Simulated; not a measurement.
# AlNH₄F₂: molecular dynamics (part 1 of 3)

System: AlNH₄F₂.
Method: RKS LDA/def2-SVP.

It belongs to a series of runs on one base structure; here: dynamics from the highest image of the converged band. Figures and captions count atoms from 1; the log counts them from 0 in places.

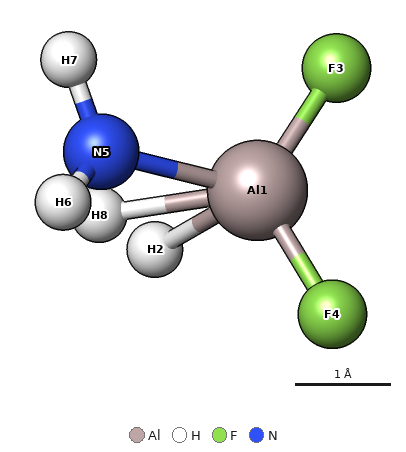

**Figure 1.** The input geometry (ball-and-stick view, seen at a tilt; atoms are numbered from 1 in the order of the input). Sticks mark near contacts. Bond lengths as drawn: Al–F 1.65 to 1.66 Å, Al–H 1.79 to 1.81 Å, Al–N 1.85 Å and H–N 1.03 Å.

## Input
```yaml
crystal:
  periodic: [false, false, false]
  atoms:
    - { symbol: Al, position_ang: [0.069349, -0.383704, -0.001] }
    - { symbol: H, position_ang: [-0.226053, 0.079275, 1.72874] }
    - { symbol: F, position_ang: [1.550673, 0.225365, -0.418767] }
    - { symbol: F, position_ang: [-1.293723, 0.006735, -0.854108] }
    - { symbol: "N", position_ang: [0.097354, -2.061024, 0.772438] }
    - { symbol: H, position_ang: [-0.674739, -2.732561, 0.664706] }
    - { symbol: H, position_ang: [0.984539, -2.56558, 0.906126] }
    - { symbol: H, position_ang: [-0.139401, -0.914607, 1.694565] }
basis:
  gaussian: { orbitals: def2-SVP }
hamiltonian:
  xc: lda
md:
  timestep: 0.5
  n_steps: 200
  ensemble: nve
  temperature: 100.0
  initial_velocities: maxwell_boltzmann
  seed: 4164
```

Machine: 1 thread of Arm Neoverse V1, 24 GiB of memory available, shared host.

Launched with:
```bash
dft run input.yaml --threads 1 --pin off --max-ram 2048MiB --backend cpu --events-out ev --progress --plain --runs-dir out
```

## Output
```
Engine: dft, aarch64-unknown-linux-gnu
Functional definition: SPW92
  exchange = slater_x
  correlation = pw_c
893 factors; their error is unknown
mean field evaluation 1: about -13495.3124 eV, gradient 7.6e1 eV
mean field evaluation 2: about -13456.6396 eV, gradient 1.5e2 eV
mean field evaluation 4: about -13505.7110 eV, gradient 9.1e0 eV
mean field evaluation 8: about -13505.8949 eV, gradient 2.5e-1 eV
mean field evaluation 16: about -13505.8457 eV, gradient 2.3e-4 eV
mean field -13505.84566102 eV, -496.3306734516 hartree, gradient 3.5e-5 eV, S^2 0.000000; 0 other end points of the search recorded, 0 dependent functions left out
the calculation of the forces begins
reference -13505.84569967 eV, -496.3306748720 hartree; 21, 21 occupied and 59, 59 virtual orbitals, 893 factors
md step     0: t =     0.00 fs  T =   100.0 K  F+E_penalty+E_count = -13505.84566102 eV  E_kin = 0.077556 eV  conserved = -13505.76810502 eV  (26 SCF iters)
these checks for a lower state are left out or cut short: starts, cluster_reference, orbital_swaps, neighbouring_geometries, increment
893 factors; their error is unknown
mean field -13505.84386403 eV, -496.3306074134 hartree, gradient 1.4e-5 eV, S^2 0.000000; 0 other end points of the search recorded, 0 dependent functions left out
the calculation of the forces begins
reference -13505.84390270 eV, -496.3306088343 hartree; 21, 21 occupied and 59, 59 virtual orbitals, 893 factors
md step     1: t =     0.50 fs  T =    97.7 K  F+E_penalty+E_count = -13505.84386403 eV  E_kin = 0.075796 eV  conserved = -13505.76806852 eV  (27 SCF iters)
[... from here on the SCF iterations and repeated set-up lines of each step are left out, up to the last step ...]
md step     2: t =     1.00 fs  T =    91.5 K  F+E_penalty+E_count = -13505.83893790 eV  E_kin = 0.070977 eV  conserved = -13505.76796077 eV  (28 SCF iters)
md step     3: t =     1.50 fs  T =    83.5 K  F+E_penalty+E_count = -13505.83257765 eV  E_kin = 0.064751 eV  conserved = -13505.76782658 eV  (28 SCF iters)
md step     4: t =     2.00 fs  T =    76.3 K  F+E_penalty+E_count = -13505.82687613 eV  E_kin = 0.059150 eV  conserved = -13505.76772579 eV  (28 SCF iters)
md step     5: t =     2.50 fs  T =    71.8 K  F+E_penalty+E_count = -13505.82340532 eV  E_kin = 0.055703 eV  conserved = -13505.76770258 eV  (28 SCF iters)
md step     6: t =     3.00 fs  T =    70.6 K  F+E_penalty+E_count = -13505.82253717 eV  E_kin = 0.054775 eV  conserved = -13505.76776227 eV  (28 SCF iters)
md step     7: t =     3.50 fs  T =    71.5 K  F+E_penalty+E_count = -13505.82335957 eV  E_kin = 0.055490 eV  conserved = -13505.76786940 eV  (28 SCF iters)
md step     8: t =     4.00 fs  T =    72.5 K  F+E_penalty+E_count = -13505.82421597 eV  E_kin = 0.056247 eV  conserved = -13505.76796885 eV  (28 SCF iters)
md step     9: t =     4.50 fs  T =    71.6 K  F+E_penalty+E_count = -13505.82355336 eV  E_kin = 0.055539 eV  conserved = -13505.76801446 eV  (28 SCF iters)
md step    10: t =     5.00 fs  T =    67.9 K  F+E_penalty+E_count = -13505.82064388 eV  E_kin = 0.052656 eV  conserved = -13505.76798812 eV  (28 SCF iters)
md step    11: t =     5.50 fs  T =    61.9 K  F+E_penalty+E_count = -13505.81587761 eV  E_kin = 0.047974 eV  conserved = -13505.76790358 eV  (28 SCF iters)
md step    12: t =     6.00 fs  T =    55.1 K  F+E_penalty+E_count = -13505.81055786 eV  E_kin = 0.042760 eV  conserved = -13505.76779765 eV  (28 SCF iters)
md step    13: t =     6.50 fs  T =    49.8 K  F+E_penalty+E_count = -13505.80632802 eV  E_kin = 0.038613 eV  conserved = -13505.76771504 eV  (28 SCF iters)
md step    14: t =     7.00 fs  T =    47.4 K  F+E_penalty+E_count = -13505.80447135 eV  E_kin = 0.036780 eV  conserved = -13505.76769093 eV  (21 SCF iters)
md step    15: t =     7.50 fs  T =    48.5 K  F+E_penalty+E_count = -13505.80536005 eV  E_kin = 0.037623 eV  conserved = -13505.76773685 eV  (21 SCF iters)
md step    16: t =     8.00 fs  T =    52.1 K  F+E_penalty+E_count = -13505.80827508 eV  E_kin = 0.040439 eV  conserved = -13505.76783571 eV  (28 SCF iters)
md step    17: t =     8.50 fs  T =    56.4 K  F+E_penalty+E_count = -13505.81167524 eV  E_kin = 0.043727 eV  conserved = -13505.76794803 eV  (28 SCF iters)
md step    18: t =     9.00 fs  T =    59.0 K  F+E_penalty+E_count = -13505.81381459 eV  E_kin = 0.045787 eV  conserved = -13505.76802743 eV  (28 SCF iters)
md step    19: t =     9.50 fs  T =    58.6 K  F+E_penalty+E_count = -13505.81346857 eV  E_kin = 0.045430 eV  conserved = -13505.76803846 eV  (26 SCF iters)
md step    20: t =    10.00 fs  T =    54.8 K  F+E_penalty+E_count = -13505.81048595 eV  E_kin = 0.042515 eV  conserved = -13505.76797139 eV  (28 SCF iters)
md step    21: t =    10.50 fs  T =    49.1 K  F+E_penalty+E_count = -13505.80593227 eV  E_kin = 0.038083 eV  conserved = -13505.76784931 eV  (28 SCF iters)
md step    22: t =    11.00 fs  T =    43.8 K  F+E_penalty+E_count = -13505.80172030 eV  E_kin = 0.033998 eV  conserved = -13505.76772228 eV  (28 SCF iters)
md step    23: t =    11.50 fs  T =    41.5 K  F+E_penalty+E_count = -13505.79982810 eV  E_kin = 0.032181 eV  conserved = -13505.76764678 eV  (28 SCF iters)
md step    24: t =    12.00 fs  T =    43.5 K  F+E_penalty+E_count = -13505.80142769 eV  E_kin = 0.033770 eV  conserved = -13505.76765771 eV  (22 SCF iters)
md step    25: t =    12.50 fs  T =    49.8 K  F+E_penalty+E_count = -13505.80635059 eV  E_kin = 0.038601 eV  conserved = -13505.76774945 eV  (28 SCF iters)
md step    26: t =    13.00 fs  T =    58.4 K  F+E_penalty+E_count = -13505.81317390 eV  E_kin = 0.045295 eV  conserved = -13505.76787924 eV  (28 SCF iters)
md step    27: t =    13.50 fs  T =    66.9 K  F+E_penalty+E_count = -13505.81987609 eV  E_kin = 0.051886 eV  conserved = -13505.76799048 eV  (28 SCF iters)
md step    28: t =    14.00 fs  T =    73.1 K  F+E_penalty+E_count = -13505.82471369 eV  E_kin = 0.056674 eV  conserved = -13505.76803982 eV  (28 SCF iters)
md step    29: t =    14.50 fs  T =    75.9 K  F+E_penalty+E_count = -13505.82690301 eV  E_kin = 0.058890 eV  conserved = -13505.76801346 eV  (28 SCF iters)
md step    30: t =    15.00 fs  T =    76.0 K  F+E_penalty+E_count = -13505.82684739 eV  E_kin = 0.058919 eV  conserved = -13505.76792834 eV  (28 SCF iters)
md step    31: t =    15.50 fs  T =    74.9 K  F+E_penalty+E_count = -13505.82588103 eV  E_kin = 0.058059 eV  conserved = -13505.76782220 eV  (28 SCF iters)
md step    32: t =    16.00 fs  T =    74.7 K  F+E_penalty+E_count = -13505.82568129 eV  E_kin = 0.057944 eV  conserved = -13505.76773726 eV  (28 SCF iters)
md step    33: t =    16.50 fs  T =    77.2 K  F+E_penalty+E_count = -13505.82760009 eV  E_kin = 0.059895 eV  conserved = -13505.76770516 eV  (28 SCF iters)
md step    34: t =    17.00 fs  T =    83.1 K  F+E_penalty+E_count = -13505.83216662 eV  E_kin = 0.064432 eV  conserved = -13505.76773484 eV  (28 SCF iters)
md step    35: t =    17.50 fs  T =    91.7 K  F+E_penalty+E_count = -13505.83894115 eV  E_kin = 0.071130 eV  conserved = -13505.76781115 eV  (28 SCF iters)
md step    36: t =    18.00 fs  T =   101.7 K  F+E_penalty+E_count = -13505.84675000 eV  E_kin = 0.078848 eV  conserved = -13505.76790200 eV  (28 SCF iters)
md step    37: t =    18.50 fs  T =   111.2 K  F+E_penalty+E_count = -13505.85419037 eV  E_kin = 0.086220 eV  conserved = -13505.76797075 eV  (28 SCF iters)
md step    38: t =    19.00 fs  T =   118.9 K  F+E_penalty+E_count = -13505.86020911 eV  E_kin = 0.092220 eV  conserved = -13505.76798901 eV  (26 SCF iters)
md step    39: t =    19.50 fs  T =   124.6 K  F+E_penalty+E_count = -13505.86454717 eV  E_kin = 0.096599 eV  conserved = -13505.76794773 eV  (28 SCF iters)
md step    40: t =    20.00 fs  T =   129.0 K  F+E_penalty+E_count = -13505.86787276 eV  E_kin = 0.100009 eV  conserved = -13505.76786367 eV  (28 SCF iters)
md step    41: t =    20.50 fs  T =   133.7 K  F+E_penalty+E_count = -13505.87150632 eV  E_kin = 0.103729 eV  conserved = -13505.76777696 eV  (28 SCF iters)
md step    42: t =    21.00 fs  T =   140.6 K  F+E_penalty+E_count = -13505.87679356 eV  E_kin = 0.109060 eV  conserved = -13505.76773397 eV  (28 SCF iters)
md step    43: t =    21.50 fs  T =   150.4 K  F+E_penalty+E_count = -13505.88439286 eV  E_kin = 0.116631 eV  conserved = -13505.76776213 eV  (28 SCF iters)
md step    44: t =    22.00 fs  T =   162.5 K  F+E_penalty+E_count = -13505.89386146 eV  E_kin = 0.126010 eV  conserved = -13505.76785177 eV  (28 SCF iters)
md step    45: t =    22.50 fs  T =   175.2 K  F+E_penalty+E_count = -13505.90380857 eV  E_kin = 0.135849 eV  conserved = -13505.76795960 eV  (28 SCF iters)
md step    46: t =    23.00 fs  T =   186.4 K  F+E_penalty+E_count = -13505.91256046 eV  E_kin = 0.144528 eV  conserved = -13505.76803231 eV  (28 SCF iters)
md step    47: t =    23.50 fs  T =   194.6 K  F+E_penalty+E_count = -13505.91898217 eV  E_kin = 0.150948 eV  conserved = -13505.76803429 eV  (27 SCF iters)
md step    48: t =    24.00 fs  T =   199.9 K  F+E_penalty+E_count = -13505.92303269 eV  E_kin = 0.155069 eV  conserved = -13505.76796358 eV  (27 SCF iters)
md step    49: t =    24.50 fs  T =   203.7 K  F+E_penalty+E_count = -13505.92580120 eV  E_kin = 0.157949 eV  conserved = -13505.76785174 eV  (27 SCF iters)
md step    50: t =    25.00 fs  T =   207.9 K  F+E_penalty+E_count = -13505.92902594 eV  E_kin = 0.161277 eV  conserved = -13505.76774884 eV  (27 SCF iters)
md step    51: t =    25.50 fs  T =   214.8 K  F+E_penalty+E_count = -13505.93431704 eV  E_kin = 0.166614 eV  conserved = -13505.76770293 eV  (27 SCF iters)
md step    52: t =    26.00 fs  T =   225.2 K  F+E_penalty+E_count = -13505.94241180 eV  E_kin = 0.174673 eV  conserved = -13505.76773921 eV  (27 SCF iters)
md step    53: t =    26.50 fs  T =   238.5 K  F+E_penalty+E_count = -13505.95278711 eV  E_kin = 0.184939 eV  conserved = -13505.76784779 eV  (27 SCF iters)
md step    54: t =    27.00 fs  T =   252.5 K  F+E_penalty+E_count = -13505.96381701 eV  E_kin = 0.195831 eV  conserved = -13505.76798560 eV  (27 SCF iters)
md step    55: t =    27.50 fs  T =   264.8 K  F+E_penalty+E_count = -13505.97344071 eV  E_kin = 0.205348 eV  conserved = -13505.76809318 eV  (27 SCF iters)
md step    56: t =    28.00 fs  T =   273.3 K  F+E_penalty+E_count = -13505.98007949 eV  E_kin = 0.211959 eV  conserved = -13505.76812003 eV  (27 SCF iters)
md step    57: t =    28.50 fs  T =   277.7 K  F+E_penalty+E_count = -13505.98340697 eV  E_kin = 0.215358 eV  conserved = -13505.76804911 eV  (26 SCF iters)
md step    58: t =    29.00 fs  T =   279.4 K  F+E_penalty+E_count = -13505.98459518 eV  E_kin = 0.216686 eV  conserved = -13505.76790927 eV  (27 SCF iters)
md step    59: t =    29.50 fs  T =   281.2 K  F+E_penalty+E_count = -13505.98585349 eV  E_kin = 0.218087 eV  conserved = -13505.76776643 eV  (26 SCF iters)
md step    60: t =    30.00 fs  T =   285.9 K  F+E_penalty+E_count = -13505.98940945 eV  E_kin = 0.221717 eV  conserved = -13505.76769256 eV  (27 SCF iters)
md step    61: t =    30.50 fs  T =   294.9 K  F+E_penalty+E_count = -13505.99640694 eV  E_kin = 0.228679 eV  conserved = -13505.76772783 eV  (27 SCF iters)
md step    62: t =    31.00 fs  T =   307.4 K  F+E_penalty+E_count = -13506.00629554 eV  E_kin = 0.238437 eV  conserved = -13505.76785817 eV  (27 SCF iters)
md step    63: t =    31.50 fs  T =   321.1 K  F+E_penalty+E_count = -13506.01705039 eV  E_kin = 0.249028 eV  conserved = -13505.76802244 eV  (26 SCF iters)
md step    64: t =    32.00 fs  T =   332.6 K  F+E_penalty+E_count = -13506.02611377 eV  E_kin = 0.257969 eV  conserved = -13505.76814447 eV  (27 SCF iters)
md step    65: t =    32.50 fs  T =   339.6 K  F+E_penalty+E_count = -13506.03157250 eV  E_kin = 0.263402 eV  conserved = -13505.76817042 eV  (28 SCF iters)
md step    66: t =    33.00 fs  T =   341.6 K  F+E_penalty+E_count = -13506.03299979 eV  E_kin = 0.264909 eV  conserved = -13505.76809119 eV  (28 SCF iters)
md step    67: t =    33.50 fs  T =   340.0 K  F+E_penalty+E_count = -13506.03160498 eV  E_kin = 0.263661 eV  conserved = -13505.76794356 eV  (28 SCF iters)
md step    68: t =    34.00 fs  T =   337.7 K  F+E_penalty+E_count = -13506.02966955 eV  E_kin = 0.261877 eV  conserved = -13505.76779234 eV  (28 SCF iters)
md step    69: t =    34.50 fs  T =   337.6 K  F+E_penalty+E_count = -13506.02953777 eV  E_kin = 0.261834 eV  conserved = -13505.76770399 eV  (28 SCF iters)
md step    70: t =    35.00 fs  T =   341.5 K  F+E_penalty+E_count = -13506.03258199 eV  E_kin = 0.264863 eV  conserved = -13505.76771909 eV  (28 SCF iters)
md step    71: t =    35.50 fs  T =   349.1 K  F+E_penalty+E_count = -13506.03857532 eV  E_kin = 0.270742 eV  conserved = -13505.76783375 eV  (28 SCF iters)
md step    72: t =    36.00 fs  T =   358.1 K  F+E_penalty+E_count = -13506.04576185 eV  E_kin = 0.277764 eV  conserved = -13505.76799767 eV  (28 SCF iters)
md step    73: t =    36.50 fs  T =   365.6 K  F+E_penalty+E_count = -13506.05164250 eV  E_kin = 0.283509 eV  conserved = -13505.76813391 eV  (27 SCF iters)
md step    74: t =    37.00 fs  T =   368.7 K  F+E_penalty+E_count = -13506.05416234 eV  E_kin = 0.285987 eV  conserved = -13505.76817499 eV  (27 SCF iters)
md step    75: t =    37.50 fs  T =   367.0 K  F+E_penalty+E_count = -13506.05273700 eV  E_kin = 0.284637 eV  conserved = -13505.76810039 eV  (27 SCF iters)
md step    76: t =    38.00 fs  T =   361.8 K  F+E_penalty+E_count = -13506.04855239 eV  E_kin = 0.280601 eV  conserved = -13505.76795156 eV  (27 SCF iters)
md step    77: t =    38.50 fs  T =   356.0 K  F+E_penalty+E_count = -13506.04392447 eV  E_kin = 0.276116 eV  conserved = -13505.76780835 eV  (27 SCF iters)
md step    78: t =    39.00 fs  T =   352.4 K  F+E_penalty+E_count = -13506.04107984 eV  E_kin = 0.273340 eV  conserved = -13505.76774031 eV  (26 SCF iters)
md step    79: t =    39.50 fs  T =   352.4 K  F+E_penalty+E_count = -13506.04108646 eV  E_kin = 0.273317 eV  conserved = -13505.76776983 eV  (28 SCF iters)
md step    80: t =    40.00 fs  T =   355.4 K  F+E_penalty+E_count = -13506.04349287 eV  E_kin = 0.275622 eV  conserved = -13505.76787070 eV  (28 SCF iters)
md step    81: t =    40.50 fs  T =   359.4 K  F+E_penalty+E_count = -13506.04671956 eV  E_kin = 0.278729 eV  conserved = -13505.76799096 eV  (29 SCF iters)
md step    82: t =    41.00 fs  T =   362.1 K  F+E_penalty+E_count = -13506.04887005 eV  E_kin = 0.280793 eV  conserved = -13505.76807728 eV  (28 SCF iters)
md step    83: t =    41.50 fs  T =   361.6 K  F+E_penalty+E_count = -13506.04856964 eV  E_kin = 0.280475 eV  conserved = -13505.76809459 eV  (29 SCF iters)
md step    84: t =    42.00 fs  T =   357.8 K  F+E_penalty+E_count = -13506.04552048 eV  E_kin = 0.277483 eV  conserved = -13505.76803748 eV  (28 SCF iters)
md step    85: t =    42.50 fs  T =   351.6 K  F+E_penalty+E_count = -13506.04058493 eV  E_kin = 0.272652 eV  conserved = -13505.76793248 eV  (28 SCF iters)
md step    86: t =    43.00 fs  T =   345.0 K  F+E_penalty+E_count = -13506.03536798 eV  E_kin = 0.267540 eV  conserved = -13505.76782827 eV  (28 SCF iters)
md step    87: t =    43.50 fs  T =   340.0 K  F+E_penalty+E_count = -13506.03146444 eV  E_kin = 0.263691 eV  conserved = -13505.76777386 eV  (28 SCF iters)
md step    88: t =    44.00 fs  T =   337.7 K  F+E_penalty+E_count = -13506.02970529 eV  E_kin = 0.261911 eV  conserved = -13505.76779446 eV  (28 SCF iters)
md step    89: t =    44.50 fs  T =   337.7 K  F+E_penalty+E_count = -13506.02978119 eV  E_kin = 0.261906 eV  conserved = -13505.76787482 eV  (28 SCF iters)
md step    90: t =    45.00 fs  T =   338.5 K  F+E_penalty+E_count = -13506.03048239 eV  E_kin = 0.262517 eV  conserved = -13505.76796528 eV  (28 SCF iters)
md step    91: t =    45.50 fs  T =   338.4 K  F+E_penalty+E_count = -13506.03045165 eV  E_kin = 0.262439 eV  conserved = -13505.76801267 eV  (29 SCF iters)
md step    92: t =    46.00 fs  T =   336.5 K  F+E_penalty+E_count = -13506.02897480 eV  E_kin = 0.260975 eV  conserved = -13505.76799948 eV  (29 SCF iters)
md step    93: t =    46.50 fs  T =   333.0 K  F+E_penalty+E_count = -13506.02624165 eV  E_kin = 0.258287 eV  conserved = -13505.76795493 eV  (29 SCF iters)
md step    94: t =    47.00 fs  T =   328.8 K  F+E_penalty+E_count = -13506.02292294 eV  E_kin = 0.255000 eV  conserved = -13505.76792260 eV  (28 SCF iters)
md step    95: t =    47.50 fs  T =   324.4 K  F+E_penalty+E_count = -13506.01953616 eV  E_kin = 0.251620 eV  conserved = -13505.76791569 eV  (29 SCF iters)
md step    96: t =    48.00 fs  T =   320.2 K  F+E_penalty+E_count = -13506.01623846 eV  E_kin = 0.248327 eV  conserved = -13505.76791127 eV  (29 SCF iters)
md step    97: t =    48.50 fs  T =   316.2 K  F+E_penalty+E_count = -13506.01312983 eV  E_kin = 0.245242 eV  conserved = -13505.76788830 eV  (26 SCF iters)
md step    98: t =    49.00 fs  T =   312.9 K  F+E_penalty+E_count = -13506.01054637 eV  E_kin = 0.242689 eV  conserved = -13505.76785709 eV  (28 SCF iters)
md step    99: t =    49.50 fs  T =   310.8 K  F+E_penalty+E_count = -13506.00892467 eV  E_kin = 0.241078 eV  conserved = -13505.76784637 eV  (28 SCF iters)
md step   100: t =    50.00 fs  T =   310.1 K  F+E_penalty+E_count = -13506.00839850 eV  E_kin = 0.240528 eV  conserved = -13505.76787075 eV  (29 SCF iters)
md step   101: t =    50.50 fs  T =   310.3 K  F+E_penalty+E_count = -13506.00858260 eV  E_kin = 0.240665 eV  conserved = -13505.76791762 eV  (29 SCF iters)
md step   102: t =    51.00 fs  T =   310.5 K  F+E_penalty+E_count = -13506.00874970 eV  E_kin = 0.240789 eV  conserved = -13505.76796035 eV  (28 SCF iters)
md step   103: t =    51.50 fs  T =   309.8 K  F+E_penalty+E_count = -13506.00821895 eV  E_kin = 0.240239 eV  conserved = -13505.76798018 eV  (28 SCF iters)
md step   104: t =    52.00 fs  T =   307.7 K  F+E_penalty+E_count = -13506.00664662 eV  E_kin = 0.238672 eV  conserved = -13505.76797505 eV  (28 SCF iters)
md step   105: t =    52.50 fs  T =   304.5 K  F+E_penalty+E_count = -13506.00408140 eV  E_kin = 0.236129 eV  conserved = -13505.76795224 eV  (28 SCF iters)
md step   106: t =    53.00 fs  T =   300.4 K  F+E_penalty+E_count = -13506.00087815 eV  E_kin = 0.232962 eV  conserved = -13505.76791611 eV  (27 SCF iters)
md step   107: t =    53.50 fs  T =   296.3 K  F+E_penalty+E_count = -13505.99763430 eV  E_kin = 0.229767 eV  conserved = -13505.76786689 eV  (27 SCF iters)
```

The LDA/def2-SVP dynamics run behind this (8 atoms in its input) took 4.2 min on one thread of Arm Neoverse V1. The machine was shared, so the time is rough. The program was a development build.
